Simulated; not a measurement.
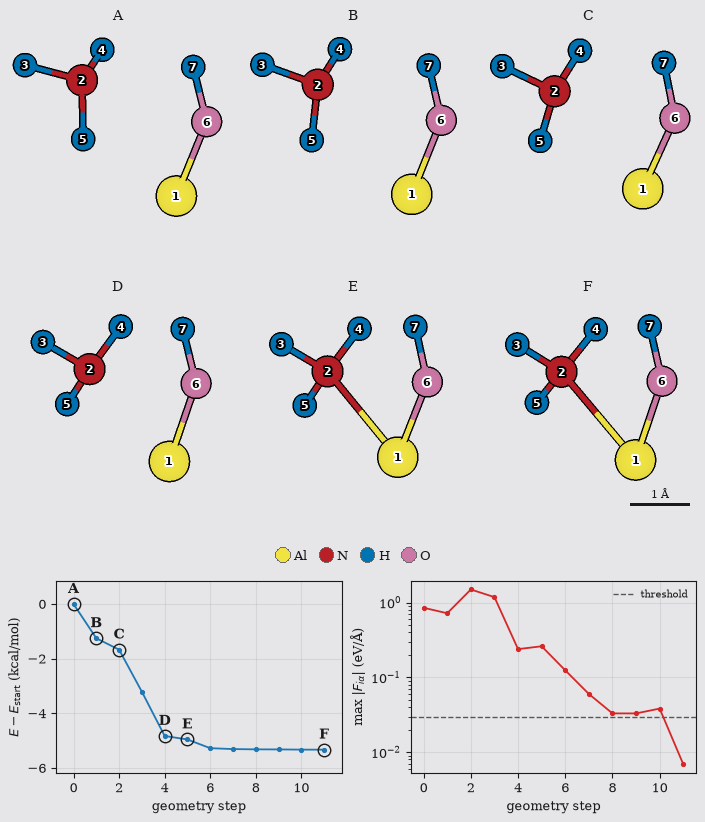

Frames of a relaxation of AlNH$_{4}$O, marked on the history of the run. A ball-and-stick model, seen from a free direction.

The run was meant to prepare an end point of a later path (reaction) calculation, from a guessed geometry; whether the relaxed structure still is that end point isn't judged here.

All numbers below come from RKS BHLYP-D4/6-31G*. Set-up: no spin polarisation; force threshold 0.03 eV/Å; at most 50 steps.

What happens along the run?

Answer. After 11 geometry steps the energy has fallen by 5.33 kcal/mol. Largest force component: 0.85 eV/Å at the start, 0.0069 eV/Å at the end. H4 moves most after the best rigid fit: 0.68 Å. By element the largest moves are H 0.68 Å, O 0.42 Å, N 0.41 Å, Al 0.33 Å. Among the contacts that change: Al1–N2 3.111 → 2.411 Å, N2–H5 1.031 → 1.010 Å, Al1–O6 1.708 → 1.727 Å. Bond angles that change, for instance: Al1–O6–H7 128.1° → 131.3°. From step 0 to 1: H5 moves most (0.20 Å), energy −1.25 kcal/mol. From step 1 to 2: H5 moves most (0.20 Å), energy −0.42 kcal/mol. From step 2 to 4: H7 moves most (0.33 Å), energy −3.16 kcal/mol. From step 4 to 5: Al1 moves most (0.20 Å), energy −0.13 kcal/mol. From step 5 to 11: Al and H atoms move most (0.08 Å), energy −0.37 kcal/mol.

Limits of the set-up: the start holds two separate molecules, 2.8 Å apart at their closest, whose relative position is a soft coordinate.

The BHLYP-D4/6-31G* relaxation behind this (7 atoms in its input) took 18 s of wall time on one thread of Arm Neoverse V2, with a peak memory of 0.13 GiB. Launch command: `dft run input.yaml --threads 1 --pin off --max-ram 2048MiB --backend cpu --events-out ev --progress --plain --runs-dir out`. The host was shared with other jobs. The program was a development build.
